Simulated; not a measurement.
**Run report: InH5O3, molecular dynamics (part 2 of 5)**

Continued. System: InH5O3. Method: RKS r2SCAN/def2-SVP. It belongs to a series of runs on one base structure; here: dynamics from the highest image of the converged band.

Geometry of the input (Å):
```
In 0.0525  -0.8185  -1.6458
H  -0.4828  -0.7528  0.7526
O  0.1437  1.6278  -0.7597
O  -1.4354  -0.7692  0.3909
H  -0.0866  1.2003  0.0835
O  1.0329  -0.6286  0.3207
H  1.1116  1.6023  -0.6818
H  -1.9857  -0.1606  0.9000
H  1.6498  -1.3006  0.6397
```

What the program printed, continued:
```
md step   122: t =    61.00 fs  T =   384.2 K  F+E_penalty+E_count = -11392.02373301 eV  E_kin = 0.347649 eV  conserved = -11391.67608415 eV  (29 SCF iters)
md step   123: t =    61.50 fs  T =   384.1 K  F+E_penalty+E_count = -11392.02355359 eV  E_kin = 0.347498 eV  conserved = -11391.67605604 eV  (29 SCF iters)
md step   124: t =    62.00 fs  T =   383.0 K  F+E_penalty+E_count = -11392.02260563 eV  E_kin = 0.346525 eV  conserved = -11391.67608059 eV  (29 SCF iters)
md step   125: t =    62.50 fs  T =   380.8 K  F+E_penalty+E_count = -11392.02067632 eV  E_kin = 0.344539 eV  conserved = -11391.67613745 eV  (29 SCF iters)
md step   126: t =    63.00 fs  T =   376.7 K  F+E_penalty+E_count = -11392.01700397 eV  E_kin = 0.340813 eV  conserved = -11391.67619054 eV  (29 SCF iters)
md step   127: t =    63.50 fs  T =   369.8 K  F+E_penalty+E_count = -11392.01080431 eV  E_kin = 0.334592 eV  conserved = -11391.67621263 eV  (29 SCF iters)
md step   128: t =    64.00 fs  T =   359.7 K  F+E_penalty+E_count = -11392.00169733 eV  E_kin = 0.325503 eV  conserved = -11391.67619391 eV  (29 SCF iters)
md step   129: t =    64.50 fs  T =   346.8 K  F+E_penalty+E_count = -11391.98989557 eV  E_kin = 0.313761 eV  conserved = -11391.67613466 eV  (29 SCF iters)
md step   130: t =    65.00 fs  T =   331.8 K  F+E_penalty+E_count = -11391.97623116 eV  E_kin = 0.300193 eV  conserved = -11391.67603807 eV  (29 SCF iters)
md step   131: t =    65.50 fs  T =   316.3 K  F+E_penalty+E_count = -11391.96212403 eV  E_kin = 0.286214 eV  conserved = -11391.67591042 eV  (29 SCF iters)
md step   132: t =    66.00 fs  T =   302.5 K  F+E_penalty+E_count = -11391.94948807 eV  E_kin = 0.273720 eV  conserved = -11391.67576786 eV  (28 SCF iters)
md step   133: t =    66.50 fs  T =   292.7 K  F+E_penalty+E_count = -11391.94047052 eV  E_kin = 0.264828 eV  conserved = -11391.67564248 eV  (28 SCF iters)
md step   134: t =    67.00 fs  T =   288.9 K  F+E_penalty+E_count = -11391.93694884 eV  E_kin = 0.261372 eV  conserved = -11391.67557663 eV  (28 SCF iters)
md step   135: t =    67.50 fs  T =   292.1 K  F+E_penalty+E_count = -11391.93988756 eV  E_kin = 0.264284 eV  conserved = -11391.67560347 eV  (28 SCF iters)
md step   136: t =    68.00 fs  T =   301.8 K  F+E_penalty+E_count = -11391.94884113 eV  E_kin = 0.273113 eV  conserved = -11391.67572834 eV  (29 SCF iters)
md step   137: t =    68.50 fs  T =   316.1 K  F+E_penalty+E_count = -11391.96189143 eV  E_kin = 0.285971 eV  conserved = -11391.67592089 eV  (28 SCF iters)
md step   138: t =    69.00 fs  T =   331.6 K  F+E_penalty+E_count = -11391.97612964 eV  E_kin = 0.300006 eV  conserved = -11391.67612398 eV  (29 SCF iters)
md step   139: t =    69.50 fs  T =   345.1 K  F+E_penalty+E_count = -11391.98854238 eV  E_kin = 0.312268 eV  conserved = -11391.67627391 eV  (29 SCF iters)
md step   140: t =    70.00 fs  T =   354.4 K  F+E_penalty+E_count = -11391.99699100 eV  E_kin = 0.320668 eV  conserved = -11391.67632269 eV  (29 SCF iters)
md step   141: t =    70.50 fs  T =   358.8 K  F+E_penalty+E_count = -11392.00093182 eV  E_kin = 0.324675 eV  conserved = -11391.67625679 eV  (29 SCF iters)
md step   142: t =    71.00 fs  T =   359.7 K  F+E_penalty+E_count = -11392.00157790 eV  E_kin = 0.325468 eV  conserved = -11391.67611000 eV  (29 SCF iters)
md step   143: t =    71.50 fs  T =   359.6 K  F+E_penalty+E_count = -11392.00133494 eV  E_kin = 0.325379 eV  conserved = -11391.67595637 eV  (29 SCF iters)
md step   144: t =    72.00 fs  T =   361.1 K  F+E_penalty+E_count = -11392.00264012 eV  E_kin = 0.326762 eV  conserved = -11391.67587808 eV  (29 SCF iters)
md step   145: t =    72.50 fs  T =   365.6 K  F+E_penalty+E_count = -11392.00670959 eV  E_kin = 0.330791 eV  conserved = -11391.67591842 eV  (29 SCF iters)
md step   146: t =    73.00 fs  T =   372.3 K  F+E_penalty+E_count = -11392.01289017 eV  E_kin = 0.336837 eV  conserved = -11391.67605345 eV  (29 SCF iters)
md step   147: t =    73.50 fs  T =   378.9 K  F+E_penalty+E_count = -11392.01902777 eV  E_kin = 0.342821 eV  conserved = -11391.67620629 eV  (29 SCF iters)
md step   148: t =    74.00 fs  T =   382.8 K  F+E_penalty+E_count = -11392.02263668 eV  E_kin = 0.346342 eV  conserved = -11391.67629499 eV  (29 SCF iters)
md step   149: t =    74.50 fs  T =   382.3 K  F+E_penalty+E_count = -11392.02216469 eV  E_kin = 0.345888 eV  conserved = -11391.67627699 eV  (29 SCF iters)
md step   150: t =    75.00 fs  T =   377.4 K  F+E_penalty+E_count = -11392.01767849 eV  E_kin = 0.341514 eV  conserved = -11391.67616464 eV  (29 SCF iters)
md step   151: t =    75.50 fs  T =   369.9 K  F+E_penalty+E_count = -11392.01072654 eV  E_kin = 0.334719 eV  conserved = -11391.67600707 eV  (29 SCF iters)
md step   152: t =    76.00 fs  T =   362.2 K  F+E_penalty+E_count = -11392.00362054 eV  E_kin = 0.327761 eV  conserved = -11391.67585999 eV  (29 SCF iters)
md step   153: t =    76.50 fs  T =   356.8 K  F+E_penalty+E_count = -11391.99859667 eV  E_kin = 0.322837 eV  conserved = -11391.67575949 eV  (29 SCF iters)
md step   154: t =    77.00 fs  T =   355.3 K  F+E_penalty+E_count = -11391.99724272 eV  E_kin = 0.321526 eV  conserved = -11391.67571646 eV  (29 SCF iters)
md step   155: t =    77.50 fs  T =   358.7 K  F+E_penalty+E_count = -11392.00029721 eV  E_kin = 0.324571 eV  conserved = -11391.67572639 eV  (29 SCF iters)
md step   156: t =    78.00 fs  T =   366.8 K  F+E_penalty+E_count = -11392.00769409 eV  E_kin = 0.331913 eV  conserved = -11391.67578116 eV  (29 SCF iters)
md step   157: t =    78.50 fs  T =   378.9 K  F+E_penalty+E_count = -11392.01867257 eV  E_kin = 0.342796 eV  conserved = -11391.67587672 eV  (29 SCF iters)
md step   158: t =    79.00 fs  T =   393.3 K  F+E_penalty+E_count = -11392.03185283 eV  E_kin = 0.355846 eV  conserved = -11391.67600723 eV  (29 SCF iters)
md step   159: t =    79.50 fs  T =   408.0 K  F+E_penalty+E_count = -11392.04534538 eV  E_kin = 0.369190 eV  conserved = -11391.67615521 eV  (28 SCF iters)
md step   160: t =    80.00 fs  T =   420.8 K  F+E_penalty+E_count = -11392.05701173 eV  E_kin = 0.380718 eV  conserved = -11391.67629412 eV  (28 SCF iters)
md step   161: t =    80.50 fs  T =   429.3 K  F+E_penalty+E_count = -11392.06487436 eV  E_kin = 0.388483 eV  conserved = -11391.67639126 eV  (29 SCF iters)
md step   162: t =    81.00 fs  T =   432.3 K  F+E_penalty+E_count = -11392.06760212 eV  E_kin = 0.391181 eV  conserved = -11391.67642090 eV  (29 SCF iters)
md step   163: t =    81.50 fs  T =   429.4 K  F+E_penalty+E_count = -11392.06488238 eV  E_kin = 0.388504 eV  conserved = -11391.67637879 eV  (29 SCF iters)
md step   164: t =    82.00 fs  T =   421.3 K  F+E_penalty+E_count = -11392.05745329 eV  E_kin = 0.381160 eV  conserved = -11391.67629326 eV  (30 SCF iters)
md step   165: t =    82.50 fs  T =   409.4 K  F+E_penalty+E_count = -11392.04666296 eV  E_kin = 0.370449 eV  conserved = -11391.67621360 eV  (29 SCF iters)
md step   166: t =    83.00 fs  T =   395.2 K  F+E_penalty+E_count = -11392.03373525 eV  E_kin = 0.357556 eV  conserved = -11391.67617918 eV  (29 SCF iters)
md step   167: t =    83.50 fs  T =   379.1 K  F+E_penalty+E_count = -11392.01919673 eV  E_kin = 0.343003 eV  conserved = -11391.67619347 eV  (29 SCF iters)
md step   168: t =    84.00 fs  T =   360.9 K  F+E_penalty+E_count = -11392.00281995 eV  E_kin = 0.326591 eV  conserved = -11391.67622942 eV  (29 SCF iters)
md step   169: t =    84.50 fs  T =   340.2 K  F+E_penalty+E_count = -11391.98402836 eV  E_kin = 0.307777 eV  conserved = -11391.67625124 eV  (29 SCF iters)
md step   170: t =    85.00 fs  T =   316.3 K  F+E_penalty+E_count = -11391.96246068 eV  E_kin = 0.286232 eV  conserved = -11391.67622892 eV  (29 SCF iters)
md step   171: t =    85.50 fs  T =   289.9 K  F+E_penalty+E_count = -11391.93845274 eV  E_kin = 0.262307 eV  conserved = -11391.67614582 eV  (29 SCF iters)
md step   172: t =    86.00 fs  T =   262.3 K  F+E_penalty+E_count = -11391.91331244 eV  E_kin = 0.237310 eV  conserved = -11391.67600204 eV  (29 SCF iters)
md step   173: t =    86.50 fs  T =   236.0 K  F+E_penalty+E_count = -11391.88931993 eV  E_kin = 0.213501 eV  conserved = -11391.67581868 eV  (29 SCF iters)
md step   174: t =    87.00 fs  T =   214.1 K  F+E_penalty+E_count = -11391.86938691 eV  E_kin = 0.193750 eV  conserved = -11391.67563738 eV  (29 SCF iters)
md step   175: t =    87.50 fs  T =   199.9 K  F+E_penalty+E_count = -11391.85639113 eV  E_kin = 0.180881 eV  conserved = -11391.67551019 eV  (29 SCF iters)
md step   176: t =    88.00 fs  T =   195.5 K  F+E_penalty+E_count = -11391.85235198 eV  E_kin = 0.176869 eV  conserved = -11391.67548259 eV  (30 SCF iters)
md step   177: t =    88.50 fs  T =   201.3 K  F+E_penalty+E_count = -11391.85771302 eV  E_kin = 0.182136 eV  conserved = -11391.67557747 eV  (29 SCF iters)
md step   178: t =    89.00 fs  T =   215.7 K  F+E_penalty+E_count = -11391.87098693 eV  E_kin = 0.195202 eV  conserved = -11391.67578459 eV  (30 SCF iters)
md step   179: t =    89.50 fs  T =   235.3 K  F+E_penalty+E_count = -11391.88892459 eV  E_kin = 0.212865 eV  conserved = -11391.67605969 eV  (30 SCF iters)
md step   180: t =    90.00 fs  T =   255.2 K  F+E_penalty+E_count = -11391.90722818 eV  E_kin = 0.230897 eV  conserved = -11391.67633153 eV  (30 SCF iters)
md step   181: t =    90.50 fs  T =   271.0 K  F+E_penalty+E_count = -11391.92168757 eV  E_kin = 0.245170 eV  conserved = -11391.67651771 eV  (30 SCF iters)
md step   182: t =    91.00 fs  T =   279.5 K  F+E_penalty+E_count = -11391.92946340 eV  E_kin = 0.252910 eV  conserved = -11391.67655371 eV  (30 SCF iters)
md step   183: t =    91.50 fs  T =   280.3 K  F+E_penalty+E_count = -11391.93006127 eV  E_kin = 0.253634 eV  conserved = -11391.67642723 eV  (30 SCF iters)
md step   184: t =    92.00 fs  T =   275.5 K  F+E_penalty+E_count = -11391.92548433 eV  E_kin = 0.249287 eV  conserved = -11391.67619747 eV  (30 SCF iters)
md step   185: t =    92.50 fs  T =   268.9 K  F+E_penalty+E_count = -11391.91928985 eV  E_kin = 0.243311 eV  conserved = -11391.67597878 eV  (29 SCF iters)
md step   186: t =    93.00 fs  T =   264.1 K  F+E_penalty+E_count = -11391.91483904 eV  E_kin = 0.238959 eV  conserved = -11391.67588020 eV  (29 SCF iters)
md step   187: t =    93.50 fs  T =   262.7 K  F+E_penalty+E_count = -11391.91364878 eV  E_kin = 0.237710 eV  conserved = -11391.67593921 eV  (30 SCF iters)
md step   188: t =    94.00 fs  T =   263.8 K  F+E_penalty+E_count = -11391.91482327 eV  E_kin = 0.238722 eV  conserved = -11391.67610144 eV  (30 SCF iters)
md step   189: t =    94.50 fs  T =   264.8 K  F+E_penalty+E_count = -11391.91586248 eV  E_kin = 0.239600 eV  conserved = -11391.67626229 eV  (30 SCF iters)
md step   190: t =    95.00 fs  T =   262.9 K  F+E_penalty+E_count = -11391.91424744 eV  E_kin = 0.237916 eV  conserved = -11391.67633129 eV  (30 SCF iters)
md step   191: t =    95.50 fs  T =   257.0 K  F+E_penalty+E_count = -11391.90884317 eV  E_kin = 0.232571 eV  conserved = -11391.67627266 eV  (30 SCF iters)
md step   192: t =    96.00 fs  T =   248.0 K  F+E_penalty+E_count = -11391.90049280 eV  E_kin = 0.224387 eV  conserved = -11391.67610558 eV  (30 SCF iters)
md step   193: t =    96.50 fs  T =   238.6 K  F+E_penalty+E_count = -11391.89175316 eV  E_kin = 0.215869 eV  conserved = -11391.67588414 eV  (30 SCF iters)
md step   194: t =    97.00 fs  T =   232.5 K  F+E_penalty+E_count = -11391.88605163 eV  E_kin = 0.210373 eV  conserved = -11391.67567819 eV  (30 SCF iters)
md step   195: t =    97.50 fs  T =   233.2 K  F+E_penalty+E_count = -11391.88657447 eV  E_kin = 0.211017 eV  conserved = -11391.67555708 eV  (30 SCF iters)
md step   196: t =    98.00 fs  T =   242.7 K  F+E_penalty+E_count = -11391.89516899 eV  E_kin = 0.219599 eV  conserved = -11391.67557037 eV  (30 SCF iters)
md step   197: t =    98.50 fs  T =   260.7 K  F+E_penalty+E_count = -11391.91157981 eV  E_kin = 0.235854 eV  conserved = -11391.67572588 eV  (30 SCF iters)
md step   198: t =    99.00 fs  T =   284.4 K  F+E_penalty+E_count = -11391.93334822 eV  E_kin = 0.257369 eV  conserved = -11391.67597922 eV  (31 SCF iters)
md step   199: t =    99.50 fs  T =   309.8 K  F+E_penalty+E_count = -11391.95651718 eV  E_kin = 0.280270 eV  conserved = -11391.67624725 eV  (30 SCF iters)
these checks for a lower state are left out or cut short: starts, cluster_reference, orbital_swaps, neighbouring_geometries, increment
1035 factors; their error is unknown
mean field -11391.97692383 eV, -418.6474301916 hartree, gradient 2.4e-5 eV, S^2 0.000000; 0 other end points of the search recorded, 0 dependent functions left out
the calculation of the forces begins
reference -11391.97693559 eV, -418.6474306236 hartree; 25, 25 occupied and 68, 68 virtual orbitals, 1035 factors
1035 factors; their error is unknown
mean field evaluation 1632: about -11391.9769 eV, gradient 8.9e-4 eV
mean field -11391.97692383 eV, -418.6474301916 hartree, gradient 2.3e-5 eV, S^2 0.000000; 1 other end points of the search recorded, 0 dependent functions left out
the calculation of the forces begins
reference -11391.97693559 eV, -418.6474306236 hartree; 25, 25 occupied and 68, 68 virtual orbitals, 1035 factors
md step   200: t =   100.00 fs  T =   332.1 K  F+E_penalty+E_count = -11391.97692383 eV  E_kin = 0.300481 eV  conserved = -11391.67644261 eV  (30 SCF iters)
```

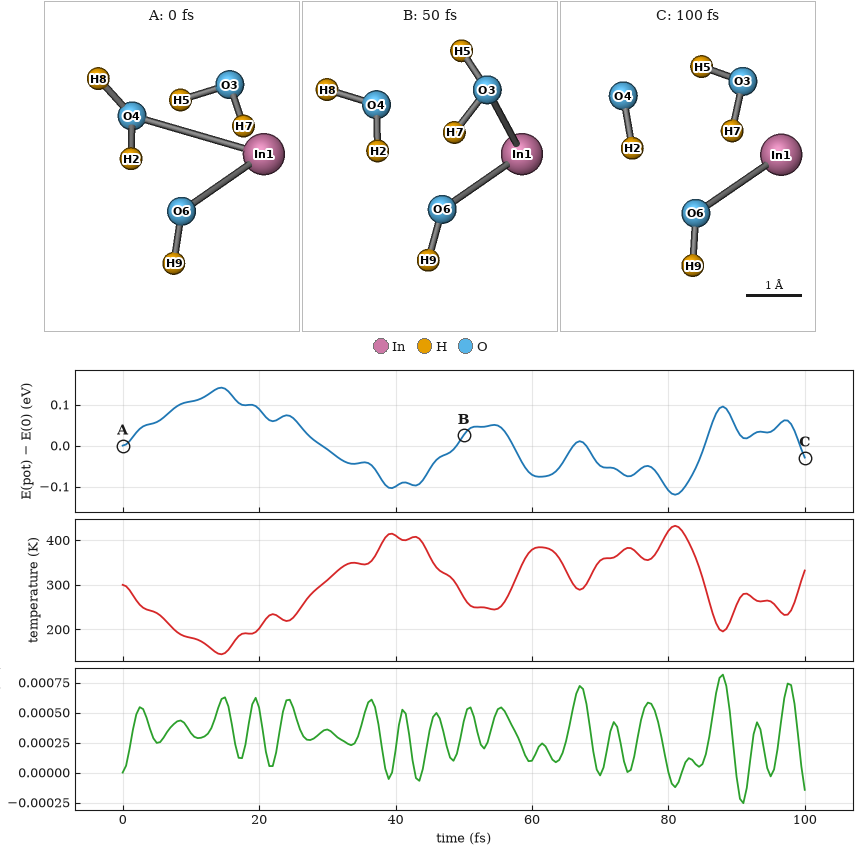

Figure 1. Frames of the molecular dynamics (ball-and-stick, seen at a tilt) above the curves, on which the letters mark them. The trajectory kept here has 201 frames over 100 fs. The temperature starts at 300 K, ranges from 144 to 432 K and averages 315 K over the second half. The potential energy ends 0.029 eV below its first value. The conserved quantity stays within 0.0011 eV. After an unweighted best fit of the last frame on the first, the root-mean-square displacement is 0.51 Å, and O4 has moved furthest (0.92 Å).

```
Total energy: -11391.97693559 eV, -418.6474306236 hartree
Atom 0 at     0.125380    -0.834471    -1.730480 Å, force     0.271617     0.201895     0.719856 eV/Å
Atom 1 at    -0.571497    -0.588962     1.013316 Å, force    -0.355963     0.057024    -0.294839 eV/Å
Atom 2 at    -0.146677     1.500916    -0.636882 Å, force    -0.123062    -0.009127    -0.911493 eV/Å
Atom 3 at    -1.525674    -0.285657     0.866513 Å, force     0.445451     0.018380    -0.063237 eV/Å
Atom 4 at    -0.923470     1.068555    -0.205317 Å, force     0.539137     0.055052     0.504687 eV/Å
Atom 5 at     0.970027    -0.793688     0.323810 Å, force    -0.215030     0.176705    -0.549246 eV/Å
Atom 6 at     0.646473     1.189155    -0.161138 Å, force    -0.407956    -0.287621     0.501661 eV/Å
Atom 7 at    -1.983698    -1.059211     0.517482 Å, force    -0.051902    -0.157213     0.146533 eV/Å
Atom 8 at     1.770798    -1.244481     0.625297 Å, force    -0.102291    -0.055094    -0.053923 eV/Å
Dipole moment:     0.173689    -0.513545    -0.126262 e Å
```

Trajectory as extended XYZ (Å, eV, eV/Å), 83 of the 201 frames kept, from step=0 to step=200:
```
9
Properties=species:S:1:pos:R:3:forces:R:3 step=0 time_fs=0.0 energy=-11391.94774 temperature=300.0
In    0.0525   -0.8185   -1.6458    0.0000   0.0005  -0.0001
H    -0.4828   -0.7528    0.7526    0.0002   0.0000   0.0000
O     0.1437    1.6278   -0.7597   -0.0003  -0.0001  -0.0003
O    -1.4354   -0.7692    0.3909   -0.0001   0.0001   0.0000
H    -0.0866    1.2003    0.0835    0.0004  -0.0005   0.0002
O     1.0329   -0.6286    0.3207    0.0001   0.0000   0.0002
H     1.1116    1.6023   -0.6818    0.0000   0.0000  -0.0002
H    -1.9857   -0.1606    0.9000   -0.0001   0.0000  -0.0001
H     1.6498   -1.3006    0.6397   -0.0001   0.0000   0.0002
9
Properties=species:S:1:pos:R:3:forces:R:3 step=2 time_fs=1.0 energy=-11391.93709 temperature=288.4
In    0.0531   -0.8180   -1.6469   -0.0252   0.0028   0.0517
H    -0.4792   -0.7724    0.7692   -0.3653   0.0684  -0.2434
O     0.1404    1.6234   -0.7610   -0.1850  -0.1238   0.1944
O    -1.4414   -0.7658    0.3938    0.1364   0.2999   0.4795
H    -0.0826    1.1912    0.0854   -0.1037   0.0596  -0.1136
O     1.0380   -0.6273    0.3244   -0.0562  -0.0565   0.0038
H     1.1022    1.5681   -0.6799    0.3064   0.0594  -0.0633
H    -1.9844   -0.1520    0.9252    0.2918  -0.3403  -0.3029
H     1.6463   -1.3117    0.6356    0.0006   0.0305  -0.0062
9
Properties=species:S:1:pos:R:3:forces:R:3 step=5 time_fs=2.5 energy=-11391.90691 temperature=255.5
In    0.0540   -0.8172   -1.6486   -0.0463   0.0011   0.1218
H    -0.4812   -0.8004    0.7892   -0.6952   0.1833  -0.4972
O     0.1353    1.6168   -0.7627   -0.0934  -0.2635   0.3862
O    -1.4502   -0.7602    0.3988    0.3984   0.4094   0.8610
H    -0.0788    1.1787    0.0862   -0.2520   0.1146  -0.1821
O     1.0456   -0.6256    0.3298   -0.1247  -0.1421  -0.0155
H     1.0937    1.5182   -0.6783    0.3904   0.1434  -0.1576
H    -1.9770   -0.1455    0.9570    0.4219  -0.5258  -0.4994
H     1.6412   -1.3277    0.6293    0.0007   0.0796  -0.0172
9
Properties=species:S:1:pos:R:3:forces:R:3 step=7 time_fs=3.5 energy=-11391.89732 temperature=244.8
In    0.0546   -0.8167   -1.6496   -0.0421  -0.0040   0.1622
H    -0.4903   -0.8170    0.7969   -0.7195   0.2426  -0.5500
O     0.1318    1.6122   -0.7636    0.2206  -0.3316   0.4180
O    -1.4558   -0.7562    0.4027    0.5873   0.2200   0.7856
H    -0.0791    1.1717    0.0846   -0.3284   0.1159  -0.1432
O     1.0506   -0.6245    0.3335   -0.1661  -0.1810  -0.0623
H     1.0926    1.4865   -0.6789    0.1710   0.2140  -0.2073
H    -1.9672   -0.1472    0.9725    0.2676  -0.3760  -0.3833
H     1.6377   -1.3375    0.6250    0.0095   0.1001  -0.0198
9
Properties=species:S:1:pos:R:3:forces:R:3 step=10 time_fs=5.0 energy=-11391.89033 temperature=236.8
In    0.0555   -0.8159   -1.6512   -0.0085  -0.0178   0.2130
H    -0.5163   -0.8374    0.7988   -0.4021   0.2649  -0.4204
O     0.1268    1.6050   -0.7644    0.7333  -0.3968   0.3387
O    -1.4635   -0.7500    0.4094    0.6970  -0.2847   0.2338
H    -0.0855    1.1632    0.0799   -0.3853   0.0828  -0.0131
O     1.0579   -0.6231    0.3388   -0.2309  -0.1945  -0.1875
H     1.0931    1.4430   -0.6837   -0.2578   0.3250  -0.2251
H    -1.9487   -0.1555    0.9899   -0.1863   0.1219   0.0725
H     1.6328   -1.3504    0.6181    0.0407   0.0991  -0.0119
9
Properties=species:S:1:pos:R:3:forces:R:3 step=12 time_fs=6.0 energy=-11391.87913 temperature=224.5
In    0.0561   -0.8154   -1.6523    0.0247  -0.0305   0.2416
H    -0.5389   -0.8480    0.7949    0.0584   0.2231  -0.2016
O     0.1240    1.5998   -0.7647    0.8919  -0.4085   0.2469
O    -1.4681   -0.7460    0.4140    0.4620  -0.5303  -0.2255
H    -0.0943    1.1585    0.0765   -0.3773   0.0621   0.0620
O     1.0626   -0.6223    0.3423   -0.2764  -0.1813  -0.2919
H     1.0910    1.4177   -0.6896   -0.4073   0.3718  -0.1874
H    -1.9379   -0.1603    1.0017   -0.4433   0.4114   0.3571
H     1.6300   -1.3578    0.6134    0.0673   0.0821  -0.0011
```

The r2SCAN/def2-SVP dynamics run behind this (9 atoms in its input) took 11 min of wall time on 2 threads of Arm Neoverse V1, with a peak memory of 0.16 GiB. The command was `dft run input.yaml --threads 2 --pin off --max-ram 3072MiB --backend cpu --events-out ev --progress --plain --runs-dir out`. The host was shared, so the time is rough. The program was a development build.
